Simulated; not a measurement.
Os: single-point calculation

- system: Os (slab, 3 atoms in the cell)
- method: DFT, PBE, all-electron PAW with datasets made for the crystal, scalar-relativistic, no spin polarisation

It belongs to a series of runs on one base structure; here: crystal datasets. Figures and captions count atoms from 1; the log counts them from 0 in places.

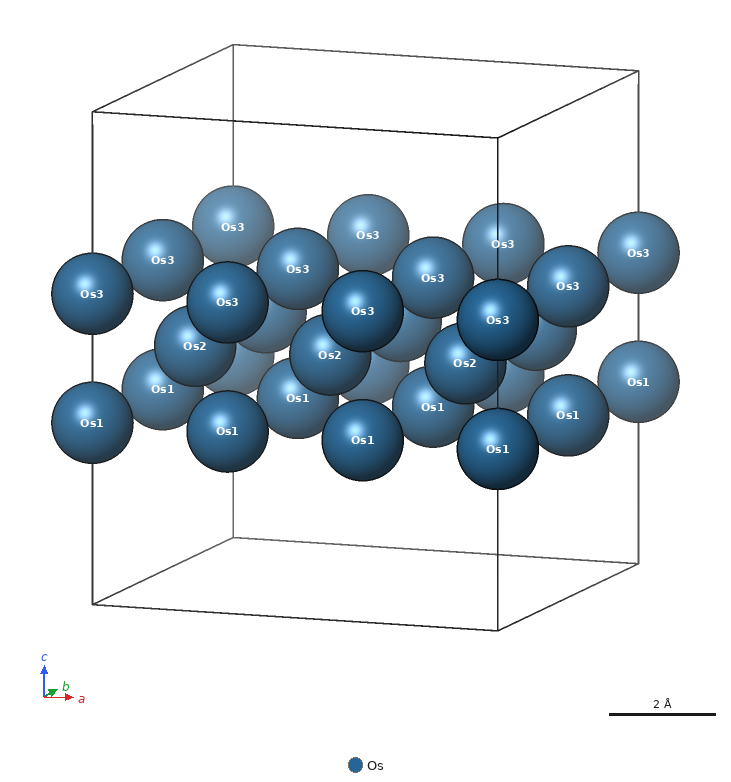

*The input geometry (spheres-only view of the 3 × 2 repeat of the cell, with the vacuum cut short, seen slightly off an axis; atoms are numbered from 1 in the order of the input). An atom can appear more than once, as a periodic image.*

Input file:
```yaml
crystal:
  lattice:
    - [2.7269118564, 0.0, 0.0]
    - [0.0, 3.8564357308, 0.0]
    - [0.0, 0.0, 18.7269]
  atoms:
    - { symbol: Os, position: [0.0, 0.0, 0.4337302405] }
    - { symbol: Os, position: [0.5, 0.5, 0.499999999] }
    - { symbol: Os, position: [0.0, 0.0, 0.5662697605] }
kpoints:
  mp_grid: { grid: [13, 10, 1] }
scf:
  occupations: { method: fermi_dirac, width: 0.1 }
hamiltonian:
  xc: pbe
  pseudopotentials: { kind: all_electron, datasets: crystal }
output:
  forces: true
  stress: true
  eigenvalues: true
efield:
  axis: 3
  amplitude: 0
  dipole_correction: true
```

Machine: 1 thread of Intel Xeon (Granite Rapids), 32 GiB of memory available, shared host.

Launch command:
```bash
dft run input.yaml --threads 1 --pin off --max-ram 3584MiB --backend cpu --events-out ev --progress --plain --runs-dir out
```

The program's output:
```
hamiltonian.pseudopotentials.datasets: crystal makes datasets for this crystal and solves the spheres of its atoms anew in each pass: cutoff 400.0 eV, the density's 1600.0 eV; recipe 2eacfddbf201.33, for an error of 0.50 meV an atom under PBE, 1.5 meV for the cell; an energy difference from a run of another recipe may be off by several times the error for the cell, under r2SCAN by more, where some 0.1 meV an atom stays at smaller errors; Os in spheres of 1.238 Å, 8 of its electrons in bands, 22 on its site; only band paths and densities of states list, in semicore columns, the levels of the semicore shells that are solved separately: 4f of Os, 5s of Os, 5p of Os
band count auto-derived: 19 (N_el = 24.0; filled up to band 12; 16 by the electrons, moments and atoms)
Engine: dft, x86_64-unknown-linux-gnu
Pseudopotentials: kind: all_electron
Pseudopotential: Os, paw, valence charge 30, recommended cutoff 400 eV (normal), crystal/all_electron/pbe/scalar/gaussian/Os, Koelling and Harmon's equation, gaussian nucleus
Functional definition: PBE
  parameter kappa = 0.804
  parameter beta = 0.06672455060314922
  exchange = pbe_x(kappa = kappa, mu = beta*pi^2/3)
  correlation = pbe_c(beta = beta)
Crystal: 3 atoms, lattice volume = 196.935 Å³
Basis set: ecut = 400 eV, 3633 PW (Γ), exchange–correlation on 36×54×250 points (8 copies of the dense FFT grid, shifted against one another)
Bands: 19, of which v1, the nominal top of the filled ones, is band 12 counted from 1 (11 counted from 0)
Symmetry: 4 space group operations
k-points: 42 of 130
Non-local potential: Os, projectors of the file, l = 0: 1, l = 1: 1, l = 2: 1
PAW form: soft (Blöchl's): semilocal exchange-correlation on the pseudo side does not see the compensation charge
PAW one-centre angular grid: Os, 590 points (default); XC on its mesh's 1783 points in the sphere
Initial density: superposition of atomic densities (neutral atoms: chi_scale 0, normalization atom)
Initial wavefunctions: pseudopotential atomic-orbital guess
Functional: x = pbe(κ = 0.804, μ = 0.2195149727645171), c = pbe(β = 0.06672455060314922)
iter 1 solved again at ethr=2.89e-2 eV; its pass at ethr=1.00e-1 eV (dr2=6.93e0 eV) is discarded
SCF iter   1: F=—  HF=-1408275.064925 eV  |F-HF|=—  |Δ(HF+E_count)|=         —  Δρ=5.38e-2  dr2=7.29e0  ethr=2.89e-2  p=-0.000 e·Å  D=-2.08e-14 V/Å  ΔV_dip=0.00 eV  dr2_dipole=5.19e-10  V_vac-E_F(+/−)=4.86/4.86 eV  ⟨swp⟩=2.2  Hψ=4554  notcnv=0
efield: sawtooth ramp at fractional position 0.9500 (placed from the atoms, in the widest stretch of the axis that holds none; the zero of the levels goes with the place), width 0.1000; the density the first Hamiltonian is built on has a dipole p = -0.000 e·Å; the dipole correction subtracts the counter field D = -2.08e-14 V/Å, which shifts the + side's vacuum level by +0.00 eV against the − side's; the planar-averaged density in the ramp window peaks in size at 1.9e-7 e/Å³
preconditioner: auto → LDOS  [metal: Δε(μ)=0.024 eV  Ē_g=6.017 eV  σ=0.100 eV  W_gap=0.06  n_scr=24 (ndim 8)  ℏωp=13.0 eV  f_vac=0.634  D(μ)=3.86/eV (n_scr^D=20)  β→1.0]
SCF iter   2: F=—  HF=-1408273.506370 eV  |F-HF|=—  |Δ(HF+E_count)|=    1.56e0  Δρ=2.57e-2  dr2=3.45e0  ethr=2.89e-2  p=0.000 e·Å  D=4.55e-5 V/Å  ΔV_dip=-0.00 eV  dr2_dipole=1.40e-8  V_vac-E_F(+/−)=4.02/4.02 eV  ⟨swp⟩=3.8  Hψ=2342  notcnv=0  defer=12
iter 3 solved again at ethr=1.36e-3 eV; its pass at ethr=1.44e-2 eV (dr2=3.27e-1 eV) is discarded
SCF iter   3: F=—  HF=-1408273.031144 eV  |F-HF|=—  |Δ(HF+E_count)|=   4.75e-1  Δρ=1.03e-2  dr2=3.63e-1  ethr=1.36e-3  p=0.000 e·Å  D=2.77e-5 V/Å  ΔV_dip=-0.00 eV  dr2_dipole=2.59e-8  V_vac-E_F(+/−)=4.65/4.66 eV  ⟨swp⟩=2.6  Hψ=3943  notcnv=0  defer=12
SCF iter   4: F=—  HF=-1408272.945627 eV  |F-HF|=—  |Δ(HF+E_count)|=   8.55e-2  Δρ=2.58e-3  dr2=8.99e-3  ethr=1.36e-3  p=0.000 e·Å  D=5.59e-6 V/Å  ΔV_dip=-0.00 eV  dr2_dipole=8.41e-10  V_vac-E_F(+/−)=4.68/4.68 eV  ⟨swp⟩=3.1  Hψ=1696  notcnv=0  defer=3
SCF iter   5: F=—  HF=-1408272.949901 eV  |F-HF|=—  |Δ(HF+E_count)|=   4.27e-3  Δρ=1.05e-3  dr2=1.26e-3  ethr=3.75e-5  p=0.000 e·Å  D=9.57e-6 V/Å  ΔV_dip=-0.00 eV  dr2_dipole=7.08e-10  V_vac-E_F(+/−)=4.68/4.69 eV  ⟨swp⟩=3.5  Hψ=1880  notcnv=0  defer=8
SCF iter   6: F=—  HF=-1408272.949592 eV  |F-HF|=—  |Δ(HF+E_count)|=   3.09e-4  Δρ=1.94e-4  dr2=6.09e-5  ethr=5.23e-6  p=0.000 e·Å  D=3.21e-6 V/Å  ΔV_dip=-0.00 eV  dr2_dipole=7.62e-11  V_vac-E_F(+/−)=4.69/4.69 eV  ⟨swp⟩=2.9  Hψ=1813  notcnv=0  defer=6
SCF iter   7: F=—  HF=-1408272.949590 eV  |F-HF|=—  |Δ(HF+E_count)|=   1.93e-6  Δρ=8.88e-5  dr2=2.24e-5  ethr=2.54e-7  p=0.000 e·Å  D=1.21e-6 V/Å  ΔV_dip=-0.00 eV  dr2_dipole=2.49e-11  V_vac-E_F(+/−)=4.69/4.69 eV  ⟨swp⟩=3.1  Hψ=1664  notcnv=0  defer=4
SCF iter   8: F=—  HF=-1408272.949596 eV  |F-HF|=—  |Δ(HF+E_count)|=   6.11e-6  Δρ=4.69e-5  dr2=9.43e-6  ethr=9.32e-8  p=0.000 e·Å  D=4.34e-7 V/Å  ΔV_dip=-0.00 eV  dr2_dipole=3.05e-12  V_vac-E_F(+/−)=4.69/4.69 eV  ⟨swp⟩=2.2  Hψ=1386  notcnv=0  defer=4
SCF iter   9: F=—  HF=-1408272.949596 eV  |F-HF|=—  |Δ(HF+E_count)|=   1.16e-8  Δρ=1.73e-5  dr2=1.17e-6  ethr=3.93e-8  p=0.000 e·Å  D=1.71e-7 V/Å  ΔV_dip=-0.00 eV  dr2_dipole=4.43e-13  V_vac-E_F(+/−)=4.69/4.69 eV  ⟨swp⟩=2.1  Hψ=1375  notcnv=0  defer=3
SCF iter  10: F=—  HF=-1408272.949596 eV  |F-HF|=—  |Δ(HF+E_count)|=   5.61e-7  Δρ=5.66e-6  dr2=9.70e-8  ethr=4.89e-9  p=0.000 e·Å  D=3.47e-8 V/Å  ΔV_dip=-0.00 eV  dr2_dipole=3.37e-13  V_vac-E_F(+/−)=4.69/4.69 eV  ⟨swp⟩=2.5  Hψ=1399  notcnv=0  defer=4
SCF iter  11: F=-1408272.949596 eV  HF=-1408272.949596 eV  |F-HF|=3.05e-8  |Δ(HF+E_count)|=   2.10e-8  Δρ=3.14e-6  dr2=3.77e-8  ethr=4.04e-10  p=0.000 e·Å  D=1.32e-8 V/Å  ΔV_dip=-0.00 eV  dr2_dipole=2.15e-14  V_vac-E_F(+/−)=4.69/4.69 eV  ⟨swp⟩=2.8  Hψ=1435  notcnv=0  defer=3
SCF 1 converged in 11 iterations: F = -1408272.949592 eV  dr2 = 3.77e-8
  Residual-converged pass: ⟨swp⟩=3.7  Hψ=1865  notcnv=0  max |occ|·‖R‖ = 6.5e-6 eV (tolerance 6.5e-6 eV)  dr2=4.10e-8  dr2_onsite=9.15e-9  max |Δocc| = 5.9e-9
  greatest PAW one-centre occupation: 0.524 electrons in one spin orbital (limit 2), on the Os atom at site 1 (counted from 0), in its partial waves of l = 2
```

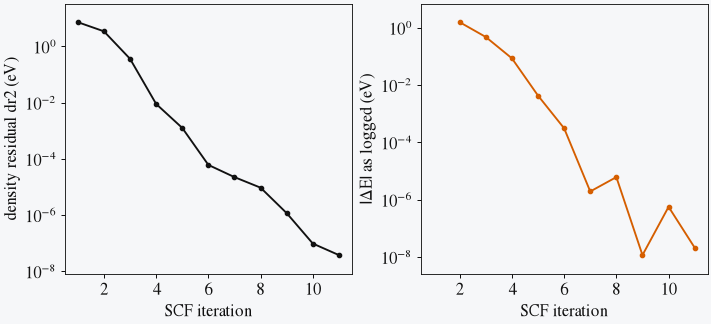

*Convergence of the self-consistent field: density residual dr2 and size of the energy change against the SCF iteration.*

The residual falls at every step.

```
SCF converged after 11 iterations
Free energy (F): -1408272.949592 eV
Harris-Foulkes:  -1408272.949592 eV  (|F-HF|=3.05e-8)
Internal energy: -1408272.813073 eV  (E = F + TS)
E sigma→0 (E₀):  -1408272.881332 eV
Entropy (-TS):   -0.136519 eV (-45.506 meV/atom)
Past the cutoff: the bands carry plane waves up to 1.75 times it, of which those up to 1.5 times it add -0.000071 eV an atom, each by itself; the spheres take 0.000110 eV an atom off the energy for waves past 1.75 times it
By the cutoff:   a pressure is off by up to 0.005 GPa (1.2 times the spheres' own share and the shells' term, over an atom's volume, and 0.004 GPa: a bound that held against runs at twice the plane waves)
Past the cutoffs: a stress includes 0.0005 GPa for waves and charges beyond them, in addition to the slope of what the spheres take
In the spheres:  the bands' charges fall short by 3.3e-7 e at most (sound up to 1e-3), those of shells solved beside the bands by 5.2e-8 e (sound up to 5e-4)
Fermi energy:    3.314882 eV
Dipole field:    D = 0.000000 V/Å  (p = 0.000000 e·Å, saw-weighted, corrected)
Work function:   Φ+ = 4.6856 eV   Φ− = 4.6856 eV
Levels:          The Fermi level and band energies are counted from a zero that moves with the ramp; work functions are not
--- Per-component energies (eV) ---
  E_band       = 2.331955
  E_kinetic    = 615.104179
  E_local      = -154734.971032  (includes V_loc(G=0)·N_el)
  E_nonlocal   = -38.354917
  E_hartree    = 77239.509597
  E_xc         = -459.069692
  E_vxc        = -424.130514  (∫ρ·V_xc dr)
  E_paw        = -1443894.751736  (= ΣΔE_a)
  E_vpaw       = -64037.318831  (= ΣTr[D̂ρ^β])
  E_efield     = 0.000000  (sawtooth field / dipole correction)
  E_vefield    = 0.000000  (∫n·V_field dr)
  E_ewald      = 48856.745331
  E_smearing   = -0.136519  (= −TS)
  E_closure    = 64142.975197  (closes the sum)
  Σ components = -1408272.949592   (vs F -1408272.949592, Δ=0.00e0)
  The terms above E_closure are by the made datasets' own strengths, without shells solved beside the bands.
--- Forces (eV/Å), atoms counted from 1 ---
  atom   1  Os     0.00000000     0.00000000    -0.00135738
  atom   2  Os     0.00000000    -0.00000000    -0.00000029
  atom   3  Os    -0.00000000    -0.00000000     0.00135609
  max |Σ_I F_I| component: 1.58e-6 eV/Å
--- Stress (GPa, compression-positive) ---
       -5.059294       0.000000       0.000000
        0.000000      -3.963301       0.000000
        0.000000       0.000000       0.002474
  P = ⅓ Tr σ = -3.0067 GPa (-30.067 kbar)
  It holds what live shells' own plane waves past their cutoff add
--- Band table (eV; the first three rows and the last of 42) ---
  k-point 0: bands = ["-5.5509", "-3.2428", "-1.7601", "-1.6358", "-0.1017", "0.2609", "0.3411", "0.8251", "1.0102", "2.3797", "2.5632", "2.9978", "3.0909", "3.5775", "3.7789", "4.8812", "5.6782"]
  k-point 1: bands = ["-5.4346", "-3.1948", "-1.9124", "-1.5863", "-0.2870", "0.2481", "0.7117", "0.7966", "1.1443", "2.4582", "2.5969", "2.7038", "3.0269", "3.5744", "4.0614", "4.9385", "5.6396"]
  k-point 2: bands = ["-5.1071", "-3.0834", "-2.2104", "-1.4231", "-0.5807", "0.3816", "0.7341", "1.1935", "1.4753", "2.2641", "2.6584", "2.7543", "2.8324", "3.5978", "4.3988", "5.1624", "5.4975"]
  k-point 41: bands = ["-2.9855", "-2.2510", "-1.5933", "-0.5991", "-0.0975", "0.0944", "0.3425", "0.6998", "2.0566", "2.2233", "3.2041", "3.3873", "4.9626", "5.0514", "5.2823", "5.6107", "6.0550"]
```

Summary:

- outcome: converged
- electrons in bands (core shells apart): 24
- free energy: −1408272.9496 eV
- Fermi energy: 3.315 eV
- largest force (length of the vector): 0.001 eV/Å
- wall time: 38 s
- peak memory: 1.3 GiB

Notes:

Spin–orbit coupling is left out, which matters for Os.
